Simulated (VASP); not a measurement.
# Blue phosphorene and its bilayer, part 2 of 4

What are the lattice, gap and band positions of blue phosphorene, and what does a second sheet change?

VASP 6.6.1; PBE with D3(BJ); plane waves and PAW (P).

So far. Step 2 (Relaxing the monolayer): The run ended after 4 ionic steps, 0.005 eV below its first step, once forces and stress met EDIFFG = -0.015. Step 3 (A second relaxation): The start already met the threshold, so nothing moved.

### Step 4. Potential and states of the slab

A static run writes the electrostatic potential without exchange and correlation (LVHAR), which is flat in the vacuum and gives the level to count from. The dipole correction cancels the field that unlike faces would set up across the vacuum.

The input, INCAR:

```
SYSTEM = P
PREC = Normal
ENCUT = 350
EDIFF = 1E-06
NELM = 120
ISMEAR = 0
SIGMA = 0.03
LREAL = .FALSE.
ALGO = Fast
GGA = PE
IVDW = 12
NBANDS = 11
LORBIT = 11
LWAVE = .FALSE.
LCHARG = .TRUE.
IDIPOL = 3
LDIPOL = .TRUE.
DIPOL = 0.5 0.5 0.5
LVHAR = .TRUE.
LVACPOTAV = .TRUE.
NEDOS = 1500
LELF = .TRUE.
```

The input, POSCAR:

```
P
1.0
    3.2496853285      0.0000000000      0.0000000000
   -1.6248426642      2.8143100488      0.0000000000
    0.0000000000      0.0000000000     22.0000000000
P
2
Direct
    0.3333333333      0.6666666667      0.4717813343
    0.6666666667      0.3333333333      0.5282186657
```

The input, KPOINTS:

```
Automatic mesh
0
Gamma
12 12 1
0 0 0
```

The input, KPOINTS_OPT:

```
Line mode
14
Line-mode
Reciprocal
  0.00000000   0.00000000   0.00000000 GAMMA
  0.50000000   0.00000000   0.00000000 M

  0.50000000   0.00000000   0.00000000 M
  0.33333333   0.33333333   0.00000000 K

  0.33333333   0.33333333   0.00000000 K
  0.00000000   0.00000000   0.00000000 GAMMA
```

Potentials, in the order of the species: P (PBE family, release 64).

Command:

```
$ mpirun -np 4 vasp_std
```

Log:

```text
[banner, memory and clock lines left out]
running    4 mpi-ranks, on    1 nodes
 distrk:  each k-point on    4 cores,    1 groups
 distr:  one band on    1 cores,    4 groups

 POSCAR found type information on POSCAR P
 POSCAR found :  1 types and       2 ions
 LDA part: xc-table for (Slater+PW92), standard interpolation
|                                                                             |
|           W    W    AA    RRRRR   N    N  II  N    N   GGGG   !!!           |
|           W    W   A  A   R    R  NN   N  II  NN   N  G    G  !!!           |
|           W    W  A    A  R    R  N N  N  II  N N  N  G       !!!           |
|           W WW W  AAAAAA  RRRRR   N  N N  II  N  N N  G  GGG   !            |
|           WW  WW  A    A  R   R   N   NN  II  N   NN  G    G                |
|           W    W  A    A  R    R  N    N  II  N    N   GGGG   !!!           |
|                                                                             |
|     The number of bands has been changed from the values supplied in        |
|     The orbitals not found in the WAVECAR file will be initialized with     |
|     random numbers, which is usually adequate. For correlated               |
|     calculations, however, you should redo the groundstate calculation.     |
|     I found NBANDS = 11. Now, NBANDS = 12.                                  |
|                                                                             |

 POSCAR, INCAR and KPOINTS ok, starting setup
 FFT: planning ... GRIDC
 FFT: planning ... GRID_SOFT
 FFT: planning ... GRID
 WAVECAR not read
 entering main loop
       N       E                     dE             d eps       ncg     rms          rms(c)
DAV:   1     0.523037634291E+02    0.52304E+02   -0.26626E+03   456   0.414E+02
DAV:   2    -0.626595194981E+01   -0.58570E+02   -0.53231E+02   744   0.944E+01
DAV:   3    -0.107458425025E+02   -0.44799E+01   -0.44592E+01   628   0.325E+01
DAV:   4    -0.108299640896E+02   -0.84122E-01   -0.84080E-01   648   0.480E+00
DAV:   5    -0.108312347153E+02   -0.12706E-02   -0.12706E-02   664   0.509E-01    0.716E+00
RMM:   6    -0.107525939534E+02    0.78641E-01   -0.33833E-02   546   0.883E-01    0.428E+00
RMM:   7    -0.107193153064E+02    0.33279E-01   -0.82244E-02   588   0.141E+00    0.203E-01
RMM:   8    -0.107193542482E+02   -0.38942E-04   -0.65551E-03   576   0.528E-01    0.478E-02
RMM:   9    -0.107194806818E+02   -0.12643E-03   -0.13900E-03   657   0.234E-01    0.723E-02
RMM:  10    -0.107194823465E+02   -0.16646E-05   -0.21969E-04   657   0.962E-02    0.137E-01
RMM:  11    -0.107195578852E+02   -0.75539E-04   -0.15113E-04   598   0.619E-02    0.133E-02
RMM:  12    -0.107195873634E+02   -0.29478E-04   -0.34783E-05   637   0.302E-02    0.987E-03
RMM:  13    -0.107197051461E+02   -0.11778E-03   -0.15568E-05   617   0.183E-02    0.155E-02
RMM:  14    -0.107197342804E+02   -0.29134E-04   -0.73389E-06   579   0.102E-02    0.149E-02
RMM:  15    -0.107197742951E+02   -0.40015E-04   -0.45666E-06   598   0.854E-03    0.554E-03
RMM:  16    -0.107197827053E+02   -0.84102E-05   -0.83568E-07   529   0.442E-03    0.870E-04
RMM:  17    -0.107197907598E+02   -0.80545E-05   -0.40379E-07   505   0.282E-03    0.181E-03
RMM:  18    -0.107197912838E+02   -0.52404E-06   -0.65392E-08   405   0.136E-03
|                                                                             |
|           W    W    AA    RRRRR   N    N  II  N    N   GGGG   !!!           |
|           W    W   A  A   R    R  NN   N  II  NN   N  G    G  !!!           |
|           W    W  A    A  R    R  N N  N  II  N N  N  G       !!!           |
|           W WW W  AAAAAA  RRRRR   N  N N  II  N  N N  G  GGG   !            |
|           WW  WW  A    A  R   R   N   NN  II  N   NN  G    G                |
|           W    W  A    A  R    R  N    N  II  N    N   GGGG   !!!           |
|                                                                             |
|     Did not find any points to average over, which means that no vacuum     |
|     field-free region was found. Please increase the size of  your cell     |
|     in the dimension of the dipole correction to obtain accurate            |
|     workfunction values.                                                    |
|                                                                             |

   1 F= -.11148771E+02 E0= -.11148771E+02  d E =-.385034E-11
 Start KPOINTS_OPT (optional k-point list driver)
k-point batch [1-19\42]
       N       E                     dE             ncg
DAV:   1    -0.610795764227E+03   -0.39547E+04      456
DAV:   2    -0.163469768392E+04   -0.10239E+04      760
DAV:   3    -0.171607509035E+04   -0.81377E+02      580
DAV:   4    -0.171752537012E+04   -0.14503E+01      652
DAV:   5    -0.171755022463E+04   -0.24855E-01      636
DAV:   6    -0.171755075836E+04   -0.53374E-03      704
DAV:   7    -0.171755077013E+04   -0.11763E-04      676
DAV:   8    -0.171755077046E+04   -0.33028E-06      588
[...]
k-point batch [39-42\42]
       N       E                     dE             ncg
DAV:   1     0.371690153049E+04   -0.23928E+03       96
DAV:   2     0.356325137838E+04   -0.15365E+03      168
DAV:   3     0.354866417865E+04   -0.14587E+02      124
DAV:   4     0.354838274136E+04   -0.28144E+00      140
DAV:   5     0.354837821846E+04   -0.45229E-02      144
DAV:   6     0.354837816929E+04   -0.49169E-04      136
DAV:   7     0.354837816546E+04   -0.38309E-05      152
DAV:   8     0.354837816541E+04   -0.46912E-07      108
```

Run time: 4.8 s. Hardware: 4 MPI ranks of Intel Xeon 6975P-C (Granite Rapids), shared host; peak memory 0.52 GiB.

Parts of OUTCAR (step 4):

```text
The static configuration has the point symmetry D_3d.

 Found     19 irreducible k-points:

   k-points           NKPTS =     19   k-points in BZ     NKDIM =     19   number of bands    NBANDS=     12

   NELECT =      10.0000    total number of electrons

 E-fermi :  -3.9047

 k-point     1 :       0.0000    0.0000    0.0000
  band No.  band energies     occupation
      1     -18.2578      2.00000
      2     -10.4967      2.00000
      3      -4.4897      2.00000
      4      -4.0369      2.00000
      5      -4.0369      2.00000
      6       0.0061      0.00000
      7       0.0061      0.00000
      8       0.0497      0.00000
      9       1.3181      0.00000
     10       1.8517      0.00000
    ...

 k-point     2 :       0.0833    0.0000    0.0000
  band No.  band energies     occupation
      1     -18.1434      2.00000
      2     -10.4159      2.00000
      3      -4.9374      2.00000
      4      -4.4204      2.00000
      5      -4.2953      2.00000
      6      -0.2982      0.00000
      7       0.3346      0.00000
      8       0.8838      0.00000
      9       1.4741      0.00000
     10       1.9707      0.00000
    ...

 Edisp (eV)   -0.42898

  Total      -0.00190    -0.00190    -0.01970    -0.00000     0.00000     0.00000
  in kB      -0.01513    -0.01513    -0.15684    -0.00000     0.00000     0.00000
  external pressure =       -0.06 kB  Pullay stress =        0.00 kB

 POSITION                                       TOTAL-FORCE (eV/Angst)
 -----------------------------------------------------------------------------------
     -0.00000      1.87621     10.37919         0.000000      0.000000     -0.000439
      1.62484      0.93810     11.62081        -0.000000      0.000000      0.000439
 -----------------------------------------------------------------------------------
    total drift:                                0.000000     -0.000000      0.000000

  FREE ENERGIE OF THE ION-ELECTRON SYSTEM (eV)
  ---------------------------------------------------
  free  energy   TOTEN  =       -11.1487713015 eV

  energy  without entropy=      -11.1487713015  energy(sigma->0) =      -11.14877130

 vacuum level on the upper side and lower side of the slab         2.149         2.149

[... 9 parts as in an earlier step ...]

[... 5 further parts left out ...]
```

Numbers from this step:

```yaml
electronic_cycles: 18
fermi_energy: -3.905 eV
least_gap_on_mesh_and_path: 1.993 eV
least_direct_gap_on_mesh_and_path: 2.184 eV
vacuum_levels: 2.149, 2.149 eV
ionisation_potentials_of_the_upper_and_lower_face: 6.185, 6.185 eV
electron_affinities_of_the_upper_and_lower_face: 4.192, 4.192 eV
```

Electronic bands along the path, in eV, zero at the valence-band top; v1 is the highest filled band, c1 the lowest empty one:

| point | v4 | v3 | v2 | v1 | c1 | c2 | c3 | c4 |
| --- | --- | --- | --- | --- | --- | --- | --- | --- |
| Γ | -6.46 | -0.45 | 0.00 | 0.00 | 4.04 | 4.04 | 4.09 | 5.36 |
| M | -8.98 | -3.14 | -2.22 | -1.37 | 2.09 | 3.55 | 5.46 | 6.44 |
| K | -9.63 | -5.40 | -1.72 | -1.72 | 2.16 | 5.61 | 5.61 | 8.40 |
| Γ | -6.46 | -0.45 | 0.00 | 0.00 | 4.04 | 4.04 | 4.09 | 5.36 |

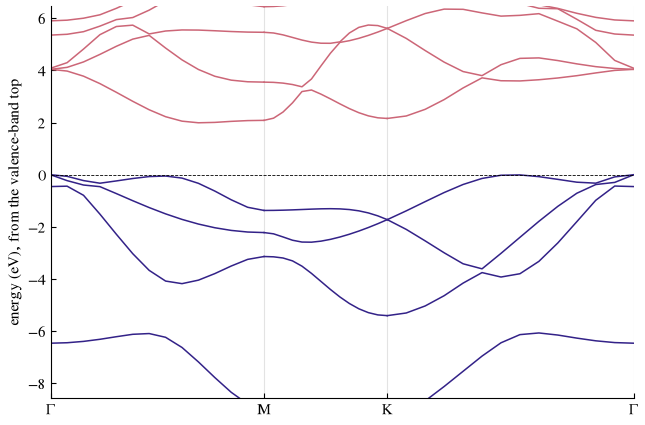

Electronic bands along the path; lines of filled and empty bands in two colours.

Zero at the Fermi level. Table of planar average of the electrostatic potential by height:

| height (Å) | planar average of the electrostatic potential (eV) |
| --- | --- |
| 0 | 6.05 |
| 2 | 6.05 |
| 4 | 6.05 |
| 6 | 6.05 |
| 8 | 6.00 |
| 10 | -8.44 |
| 12 | -8.44 |
| 14 | 6.00 |
| 16 | 6.05 |
| 18 | 6.05 |
| 20 | 6.05 |

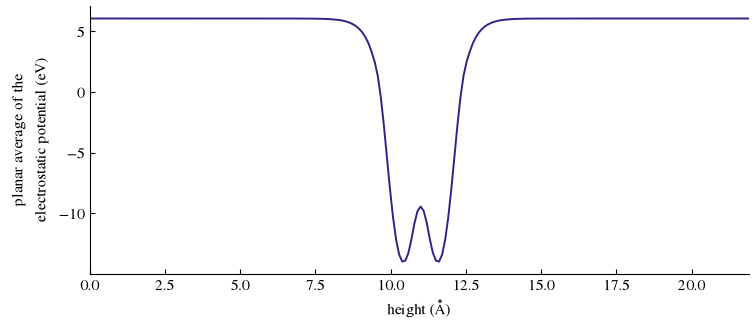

Planar average of the electrostatic potential, plotted against height.

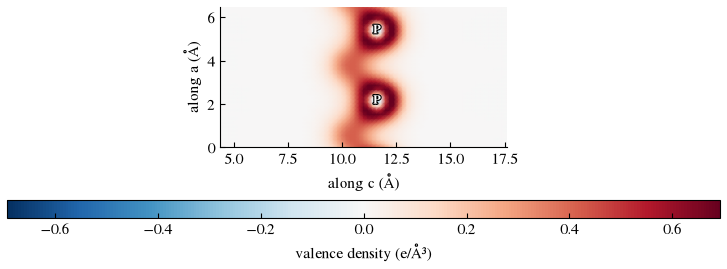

Valence density in the ca plane at fractional y = 0.333, with atoms of P within 0.2 Å of it. It is the smooth field of the valence electrons, not physical close to the nuclei. The far vacuum is left out of the map.

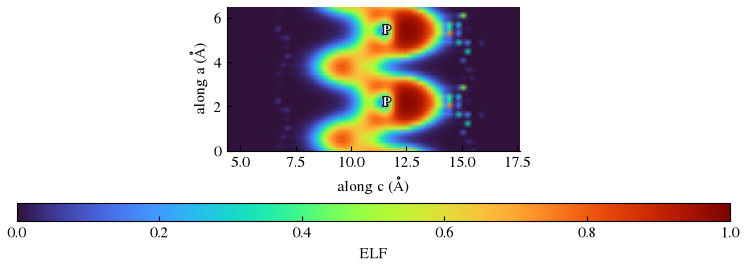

ELF in the ca plane at fractional y = 0.333, with atoms of P within 0.2 Å of it. It is the smooth field of the valence electrons, not physical close to the nuclei. The far vacuum is left out of the map.

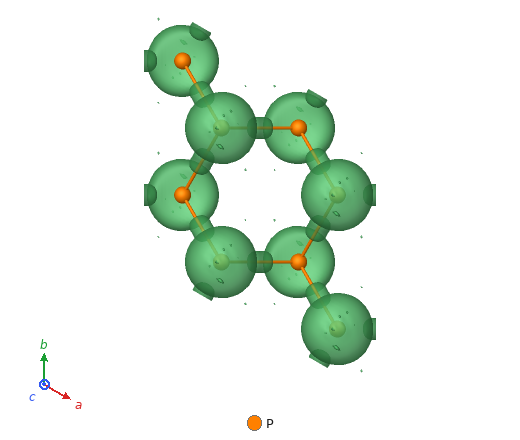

Surface of ELF = 0.85. 2×2×1 cells are drawn.

The vacuum level lies 6.19 eV above the highest filled level at the upper face; both faces agree, as the slab has next to no dipole.

The program found no field-free point at its default tolerance, but its printed level agrees with the flat part of the planar average.

### Step 5. The slab in a field, field -0.1

A field across the slab, with the atoms held, gives the electronic response: the dipole changes linearly with the field, and the energy has a linear term from the slab's own dipole and a quadratic one from its polarisability.

The input, INCAR:

```
SYSTEM = P
PREC = Normal
ENCUT = 350
EDIFF = 1E-06
NELM = 120
ISMEAR = 0
SIGMA = 0.03
LREAL = .FALSE.
ALGO = Fast
GGA = PE
IVDW = 12
NBANDS = 11
LORBIT = 11
LWAVE = .FALSE.
LCHARG = .FALSE.
KPAR = 4
IDIPOL = 3
LDIPOL = .TRUE.
DIPOL = 0.5 0.5 0.5
EFIELD = -0.1
```

POSCAR is that of step 4.

KPOINTS is that of step 4.

Command:

```
$ mpirun -np 4 vasp_std
```

Log:

```text
[... set-up lines as in an earlier step ...]
 entering main loop
       N       E                     dE             d eps       ncg     rms          rms(c)
DAV:   1     0.556462463970E+02    0.55646E+02   -0.26153E+03   418   0.449E+02
DAV:   2    -0.582304220653E+01   -0.61469E+02   -0.55386E+02   697   0.100E+02
DAV:   3    -0.107556610057E+02   -0.49326E+01   -0.49136E+01   561   0.366E+01
DAV:   4    -0.108357139477E+02   -0.80053E-01   -0.79966E-01   645   0.526E+00
DAV:   5    -0.108364883245E+02   -0.77438E-03   -0.77416E-03   594   0.497E-01    0.716E+00
RMM:   6    -0.107537933094E+02    0.82695E-01   -0.40041E-02   481   0.100E+00    0.428E+00
RMM:   7    -0.107202082346E+02    0.33585E-01   -0.86908E-02   522   0.155E+00    0.206E-01
RMM:   8    -0.107204955033E+02   -0.28727E-03   -0.74993E-03   572   0.606E-01    0.156E-01
RMM:   9    -0.107204374939E+02    0.58009E-04   -0.14156E-03   555   0.271E-01    0.313E-02
RMM:  10    -0.107204661641E+02   -0.28670E-04   -0.36219E-04   612   0.126E-01    0.445E-02
RMM:  11    -0.107205268346E+02   -0.60670E-04   -0.10038E-04   553   0.596E-02    0.453E-02
RMM:  12    -0.107205442707E+02   -0.17436E-04   -0.28970E-05   580   0.330E-02    0.196E-02
RMM:  13    -0.107206520389E+02   -0.10777E-03   -0.16521E-05   539   0.203E-02    0.679E-03
RMM:  14    -0.107206832771E+02   -0.31238E-04   -0.62290E-06   504   0.113E-02    0.456E-03
RMM:  15    -0.107207192800E+02   -0.36003E-04   -0.25265E-06   481   0.711E-03    0.161E-03
RMM:  16    -0.107207270449E+02   -0.77649E-05   -0.60959E-07   439   0.373E-03    0.228E-03
RMM:  17    -0.107207399295E+02   -0.12885E-04   -0.43793E-07   451   0.284E-03    0.376E-04
RMM:  18    -0.107207407389E+02   -0.80941E-06   -0.10296E-07   342   0.150E-03
   1 F= -.11149721E+02 E0= -.11149721E+02  d E =-.472512E-20
```

It took 3.4 s on 4 MPI ranks; peak memory 0.64 GiB.

Parts of OUTCAR (step 5):

```text
   NELECT =      10.0000    total number of electrons

 dipolmoment           0.000000      0.000000     -0.018925 electrons x Angstroem

 E-fermi :  -3.8479

 k-point     1 :       0.0000    0.0000    0.0000
  band No.  band energies     occupation
      1     -18.2586      2.00000
      2     -10.4975      2.00000
      3      -4.4906      2.00000
      4      -4.0377      2.00000
      5      -4.0377      2.00000
      6       0.0053      0.00000
      7       0.0054      0.00000
      8       0.0484      0.00000
      9       1.2310      0.00000
     10       1.7989      0.00000
    ...

 Edisp (eV)   -0.42898

  Total      -0.00092    -0.00092    -0.02077    -0.00000     0.00000     0.00000
  in kB      -0.00730    -0.00730    -0.16535    -0.00000     0.00000     0.00000
  external pressure =       -0.06 kB  Pullay stress =        0.00 kB

 POSITION                                       TOTAL-FORCE (eV/Angst)
 -----------------------------------------------------------------------------------
     -0.00000      1.87621     10.37919        -0.000000      0.000000     -0.000444
      1.62484      0.93810     11.62081         0.000000      0.000000      0.000444
 -----------------------------------------------------------------------------------
    total drift:                                0.000000     -0.000000     -0.000060

  FREE ENERGIE OF THE ION-ELECTRON SYSTEM (eV)
  ---------------------------------------------------
  free  energy   TOTEN  =       -11.1497207566 eV

  energy  without entropy=      -11.1497207566  energy(sigma->0) =      -11.14972076

 vacuum level on the upper side and lower side of the slab         3.006         1.266

[... 8 parts as in an earlier step ...]

[... 9 further parts left out ...]
```

This step gave:

```yaml
fermi_energy: -3.848 eV
dipole_moment: 0, 0, -0.01893 e·Å
```

Energy at zero smearing: -11.14972 eV.

### Step 6. The slab in a field, field 0.1

Edit INCAR of step 5 so:

```diff
@@ -19,2 +19,2 @@
 DIPOL = 0.5 0.5 0.5
-EFIELD = -0.1
+EFIELD = 0.1
```

POSCAR is that of step 5.

KPOINTS is that of step 5.

Command:

```
$ mpirun -np 4 vasp_std
```

Log:

```text
[... set-up lines as in an earlier step ...]
 entering main loop
       N       E                     dE             d eps       ncg     rms          rms(c)
DAV:   1     0.556411408199E+02    0.55641E+02   -0.26158E+03   418   0.449E+02
DAV:   2    -0.554973904939E+01   -0.61191E+02   -0.54776E+02   669   0.999E+01
DAV:   3    -0.107388456304E+02   -0.51891E+01   -0.49649E+01   591   0.366E+01
DAV:   4    -0.108344240355E+02   -0.95578E-01   -0.95228E-01   618   0.526E+00
[...]
RMM:  18    -0.107207408400E+02   -0.13185E-05   -0.11479E-07   355   0.149E-03    0.286E-04
RMM:  19    -0.107207420730E+02   -0.12329E-05   -0.40196E-08   334   0.126E-03    0.101E-04
RMM:  20    -0.107207421564E+02   -0.83430E-07   -0.51083E-09   273   0.107E-03
   1 F= -.11149722E+02 E0= -.11149722E+02  d E =-.127676E-20
```

It took 4 s on 4 MPI ranks; peak memory 0.65 GiB; 14 s of CPU time.

From OUTCAR (step 6):

```text
 Edisp (eV)   -0.42898

  Total      -0.00096    -0.00096    -0.02076    -0.00000     0.00000     0.00000
  in kB      -0.00761    -0.00761    -0.16532    -0.00000     0.00000     0.00000
  external pressure =       -0.06 kB  Pullay stress =        0.00 kB

 POSITION                                       TOTAL-FORCE (eV/Angst)
 -----------------------------------------------------------------------------------
     -0.00000      1.87621     10.37919        -0.000000      0.000000     -0.000526
      1.62484      0.93810     11.62081         0.000000      0.000000      0.000526
 -----------------------------------------------------------------------------------
    total drift:                               -0.000000      0.000000      0.000112

  FREE ENERGIE OF THE ION-ELECTRON SYSTEM (eV)
  ---------------------------------------------------
  free  energy   TOTEN  =       -11.1497221740 eV

  energy  without entropy=      -11.1497221740  energy(sigma->0) =      -11.14972217

[... 2 parts as in an earlier step ...]

[... 1 further part left out ...]
[key lines of the parts left out:]
E-fermi :  -3.8449
```

This step gave:

```yaml
electronic_cycles: 20
fermi_energy: -3.845 eV
dipole_moment: 0, 0, 0.01896 e·Å
```

Energy at zero smearing: -11.14972 eV.

(Part 2 of 4 ends here.)

[Lines on the potential files, build, host, timing and source positions are cut from VASP's logs without a mark.]

[Logs are printed without paths, hosts, clocks, repeated set-up lines and the standing remarks that a program may print on its own settings, such as how far it seeks lower states.]

[Hosts, paths, dates, database ids (printed as entryN), source tags and the programs' standing remarks are cut or masked in the printed files.]

[Runs that stopped without an error message from VASP are left out.]

[In band tables of VASP the shares of atoms and orbitals are scaled to a sum of 1 inside the atoms' spheres.]
